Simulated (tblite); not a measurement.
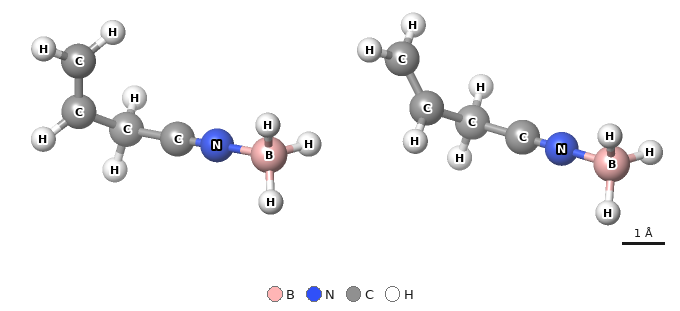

Two geometries of C$_{4}$H$_{8}$BN, drawn at one scale. One is the start of a relaxation, the other its converged end. Style: ball-and-stick. Shown from a free direction.

These are results of GFN2-xTB geometry optimisation, gas phase (tblite), not measurements. 

Which one is relaxed?

Answer. The right one is the relaxed one. The largest move after the best rigid fit is that of an H atom, 1.27 Å. By element the largest moves are H 1.27 Å, C 0.49 Å, B 0.22 Å, N 0.14 Å. Some distances before and after: C–C 1.476 → 1.439 Å, B–N 1.498 → 1.464 Å, C–H 1.121 → 1.096 Å, C–C 1.340 → 1.318 Å. Among the angles between lasting bonds that change: C–C–H 119.6° → 115.1°, N–B–H 109.7° → 105.8°, H–B–H 109.3° → 113.1°. Groups turn about C–C by about 50°. The energy falls by 0.179 eV in 120 geometry steps. The run took 0.4 s on 1 thread of Arm Neoverse V2 (shared host).
